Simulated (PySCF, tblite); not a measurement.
# C4H12AlFN2: geometry, infrared bands and NMR shifts, part 2 of 2

tblite 0.8.0 and PySCF 2.14.0. Atoms count from 0. The steps go on from the part before.

### Step 4. Shielding tensors: PBE0/pcSseg-1

Job settings and geometry (Å):

```
{"job": {"kind": "nmr", "xc": "PBE0", "basis": "pcSseg-1"}, "charge": 0, "multiplicity": 1}
N     -0.278841    -1.743579     0.621361
C     -0.348758    -0.350459     0.071903
Al     1.552610    -1.044263    -0.109382
N      2.435635     0.835029    -0.189292
C     -1.383906    -0.168732    -1.056122
C     -1.865507     1.117559    -0.368470
C     -1.125078     0.679304     0.893721
F     -0.321549     1.658780     1.479590
H     -1.136772    -2.276509     0.474962
H     -0.138787    -1.676022     1.628312
H      2.361971    -1.534574     1.134430
H      1.857534    -1.576710    -1.534000
H      3.448992     0.853730    -0.130569
H      2.149336     1.323939    -1.034845
H      2.055432     1.349378     0.604604
H     -2.153014    -0.944333    -1.059796
H     -0.987145    -0.067785    -2.064742
H     -1.423287     2.016305    -0.792698
H     -2.940866     1.257889    -0.273346
H     -1.763148     0.301732     1.701343
```

Method: GIAO PBE0/pcSseg-1 NMR shielding, non-relativistic, gas phase.

Standard output:

```text
coarse grid: 16624 points
cycle   1  E = -610.6978654099  dE =  8.155e-01  |g| = 6.152e-01  |ddm| = 3.930e+00
cycle   2  E = -610.6745300572  dE =  2.334e-02  |g| = 7.642e-01  |ddm| = 1.281e+00
cycle   3  E = -610.7800228489  dE = -1.055e-01  |g| = 7.000e-02  |ddm| = 6.970e-01
cycle   4  E = -610.7807829805  dE = -7.601e-04  |g| = 3.343e-02  |ddm| = 7.773e-02
cycle   5  E = -610.7810109515  dE = -2.280e-04  |g| = 8.144e-03  |ddm| = 3.459e-02
cycle   6  E = -610.7810252111  dE = -1.426e-05  |g| = 2.230e-03  |ddm| = 9.307e-03
cycle   7  E = -610.7810262501  dE = -1.039e-06  |g| = 5.131e-04  |ddm| = 2.145e-03
final grid: 154776 points
cycle   8  E = -610.8288483395  dE = -4.660e-05  |g| = 1.030e-02  |ddm| = 3.437e-02
cycle   9  E = -610.8288289605  dE =  1.938e-05  |g| = 1.437e-02  |ddm| = 2.174e-02
cycle  10  E = -610.8288723288  dE = -4.337e-05  |g| = 1.165e-03  |ddm| = 1.225e-02
cycle  11  E = -610.8288725302  dE = -2.014e-07  |g| = 3.181e-04  |ddm| = 1.113e-03
cycle  12  E = -610.8288725456  dE = -1.540e-08  |g| = 6.160e-05  |ddm| = 2.380e-04
cycle  13  E = -610.8288725463  dE = -6.132e-10  |g| = 2.532e-05  |ddm| = 6.450e-05
converged SCF energy = -610.8288725463

GIAO shielding tensors (ppm)
atom      isotropic    diamagn.    paramagn.     s11        s22        s33       span
  0 N      191.623     319.458    -127.835    154.201    193.127    227.541     73.340
  1 C      140.694     251.457    -110.762    118.578    132.224    171.281     52.702
  2 Al     495.476     794.232    -298.756    393.527    478.563    614.338    220.810
  3 N      221.322     317.139     -95.817    211.563    214.854    237.549     25.986
  4 C      158.120     248.647     -90.527    128.214    165.318    180.827     52.613
  5 C      161.544     253.996     -92.452    146.406    155.784    182.444     36.037
  6 C       79.484     242.682    -163.198     40.773     70.086    127.595     86.822
  7 F      352.194     475.528    -123.334    302.160    362.387    392.034     89.874
  8 H       30.100      33.004      -2.904     24.343     27.825     38.132     13.789
  9 H       30.323      33.114      -2.791     24.441     28.056     38.471     14.030
 10 H       27.871      30.036      -2.165     24.173     26.674     32.766      8.593
 11 H       28.131      29.794      -1.663     24.943     26.095     33.354      8.410
 12 H       30.106      28.125       1.981     24.589     24.629     41.100     16.511
 13 H       29.679      30.877      -1.199     24.567     26.884     37.584     13.017
 14 H       29.173      31.053      -1.880     22.828     27.131     37.560     14.732
 15 H       30.803      32.001      -1.199     28.256     28.719     35.434      7.177
 16 H       29.140      31.235      -2.095     25.312     27.193     34.917      9.605
 17 H       29.705      31.408      -1.703     26.670     28.081     34.365      7.695
 18 H       29.371      29.698      -0.327     25.888     26.359     35.866      9.978
 19 H       27.114      31.289      -4.174     23.751     27.847     29.744      5.993
```

It took 2.2 min on 1 thread of Intel Xeon at 2.50GHz, shared host; peak memory 0.92 GiB.

Shifts follow as δ = σ(reference) − σ, with reference shieldings (ppm) from runs at the same level and on the same kind of geometry: ¹H TMS 31.72, ¹³C TMS 186.9, ¹⁹F CFCl3 170.9, ¹⁵N NH3 267.7, ²⁷Al AlH4- 490.0. The references are single molecules in the gas phase, so shifts against H2O, NH3, PH3, H3PO4 or CFCl3 are not on the usual liquid scales and can be off by tens of ppm. Shifts against hydride references such as AlH4− lie on their own scale. Atoms listed in one row are averaged.

| atoms | environment | σ (ppm) | δ (ppm) |
| --- | --- | --- | --- |
| C6 | sp3 CH bonded to F | 79.5 | 107.4 |
| C1 | fully substituted sp3 carbon bonded to Al and N | 140.7 | 46.2 |
| C4 | sp3 CH2 in a ring | 158.1 | 28.8 |
| C5 | sp3 CH2 in a ring | 161.5 | 25.4 |
| H19 | hydrogen on an sp3 CH bonded to F | 27.11 | 4.60 |
| H10 |  | 27.87 | 3.85 |
| H11 |  | 28.13 | 3.59 |
| H16 | hydrogen on an sp3 CH2 in a ring | 29.14 | 2.58 |
| H18 | hydrogen on an sp3 CH2 in a ring | 29.37 | 2.35 |
| H12, H13, H14 | hydrogen on a donor nitrogen of a Lewis adduct | 29.65 | 2.06 |
| H17 | hydrogen on an sp3 CH2 in a ring | 29.71 | 2.01 |
| H8, H9 |  | 30.21 | 1.51 |
| H15 | hydrogen on an sp3 CH2 in a ring | 30.80 | 0.91 |
| N0 |  | 191.6 | 76.1 |
| N3 | donor nitrogen of a Lewis adduct | 221.3 | 46.4 |
| Al2 |  | 495.5 | -5.5 |
| F7 | fluorine on an sp3 carbon | 352.2 | -181.2 |

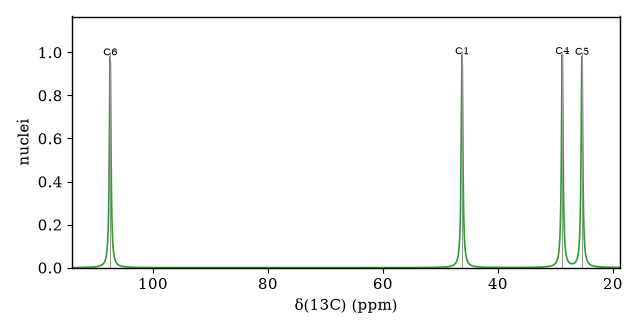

¹³C lines at the computed shifts, without couplings. Lines are broadened to a width of 0.33 ppm (Lorentzian).

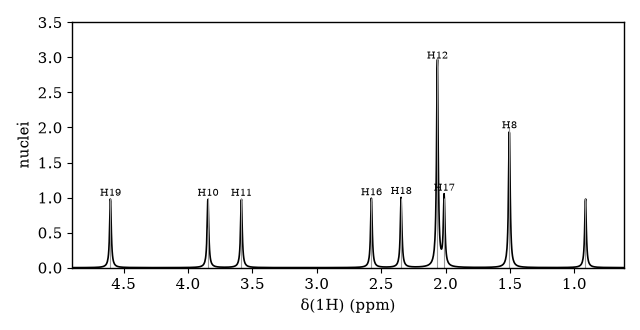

¹H lines at the computed shifts, without couplings. Lines are broadened to a width of 0.01 ppm (Lorentzian).

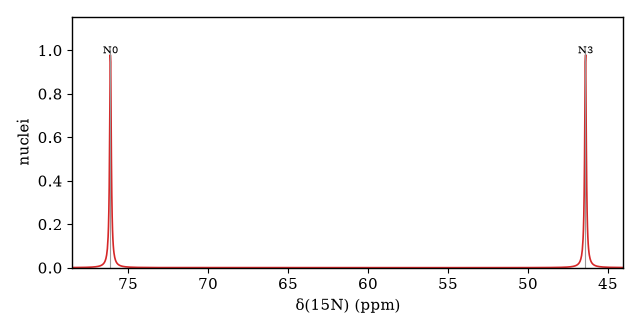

¹⁵N lines at the computed shifts, without couplings. Lines are broadened to a width of 0.12 ppm (Lorentzian).

Charges from the same density, by scheme (e):

| atoms | Mulliken | IAO | Hirshfeld | ESP fit |
| --- | --- | --- | --- | --- |
| N0 | -0.47 | -0.51 | -0.18 | -0.80 |
| C1 | -0.49 | -0.26 | -0.11 | 0.02 |
| Al2 | 0.81 | 0.60 | 0.30 | 0.68 |
| N3 | -0.47 | -0.62 | -0.17 | -0.67 |
| C4 | -0.13 | -0.26 | -0.08 | -0.04 |
| C5 | -0.22 | -0.28 | -0.08 | -0.28 |
| C6 | 0.30 | 0.16 | 0.04 | 0.28 |
| F7 | -0.36 | -0.35 | -0.14 | -0.33 |

ESP fit charges:

N0 -0.80; C1 0.02; Al2 0.68; N3 -0.67; C4 -0.04; C5 -0.28; C6 0.28; F7 -0.33; H8 0.33; H9 0.32; H10 -0.33; H11 -0.32; H12 0.31; H13 0.28; H14 0.28; H15 0.04; H16 0.01; H17 0.10; H18 0.08; H19 0.03

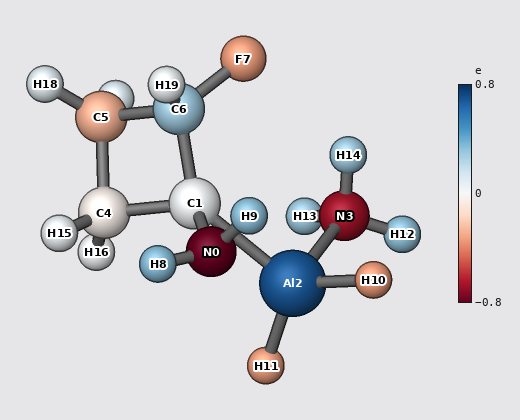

ESP fit charges, as colours on the atoms.

Mayer bond orders: N0–C1 0.78, C1–Al2 0.48, Al2–N3 0.34, C1–C4 1.00, C4–C5 1.05, C5–C6 1.04, C6–F7 0.84, C6–C1 1.00.

Ring of atoms C1, C4, C5, C6: NICS(0) -3.3, NICS(1) -2.1, NICS(1)zz 1.5 ppm (means of both faces).

Orbitals, density, ELF and potential are computed afterwards from the orbital file.

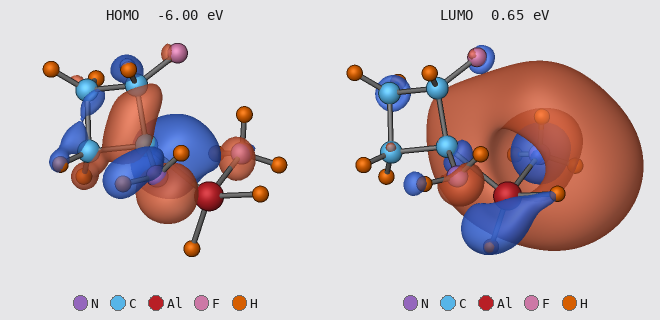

Frontier orbitals at PBE0/pcSseg-1; each surface holds 70 % of the orbital's density, blue and red mark the sign.

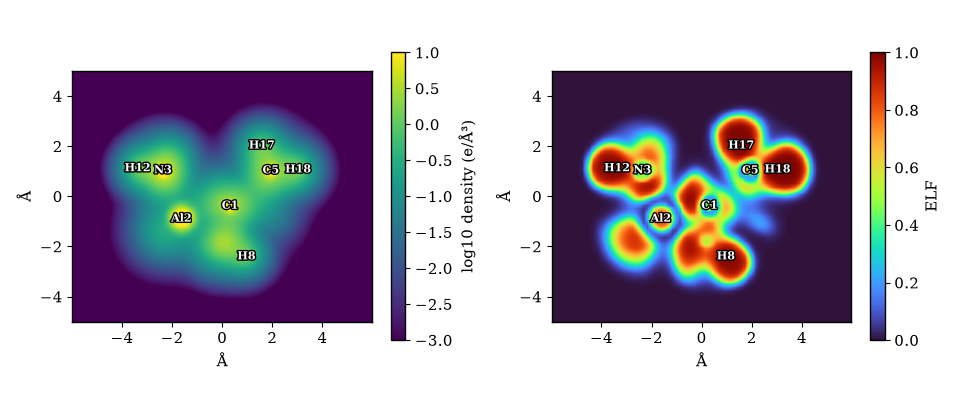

Density (left) and ELF (right) in a plane through or near 8 of the atoms.

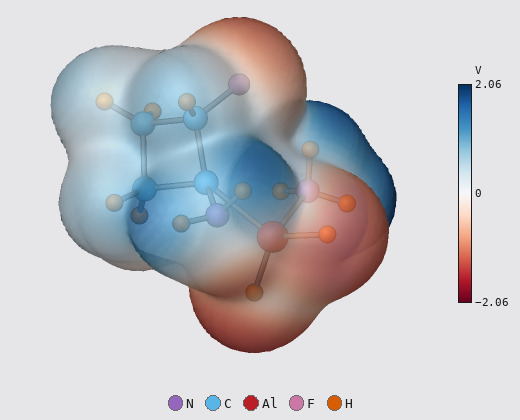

Electrostatic potential on the surface of density 0.002 e/bohr³; red is low, blue high. It runs from -1.35 to 2.06 V.

### Step 5. Results

What follows sums up all 2 parts.

| quantity | value |
| --- | --- |
| strongest single infrared mode (GFN2-xTB) | 665 cm⁻¹, 461 km/mol |
| zero-point energy (GFN2-xTB) | 97.2 kcal/mol |
| ¹³C shifts against TMS (PBE0/pcSseg-1) | 107.4, 46.2, 28.8, 25.4 ppm |
| ¹H shifts against TMS (PBE0/pcSseg-1, means over atoms taken as alike) | 4.60, 3.85, 3.59, 2.58, 2.35, 2.06, 2.01, 1.51, 0.91 ppm |
| ¹⁵N shifts against NH3 (PBE0/pcSseg-1) | 76.1, 46.4 ppm |
| ²⁷Al shifts against AlH4- (PBE0/pcSseg-1) | -5.5 ppm |
| ¹⁹F shifts against CFCl3 (PBE0/pcSseg-1) | -181.2 ppm |
| surface potential, least and greatest | -1.35 V and 2.06 V |

**Reading.** Over 278 steps the energy fell by 1.282 eV; of the close pairs, N0–Al2 changed most, 2.873 to 2.092 Å. No mode is imaginary among the 54: a minimum at this level. The strongest single mode, at 665 cm⁻¹, moves mainly H10. Unscaled tight-binding wavenumbers are off by several per cent, some by more. Its intensities can rank the bands wrongly. The most deshielded carbon is C6 (sp3 CH bonded to F), at 107.4 ppm: deshielded by the electronegative neighbour. H19 (hydrogen on an sp3 CH bonded to F) lies farthest downfield among hydrogen, at 4.60 ppm; its carbon carries F, hence the downfield position. At PBE0/pcSseg-1: Shielding is most anisotropic at Al2 (span 221 ppm, paramagnetic term -299 ppm).
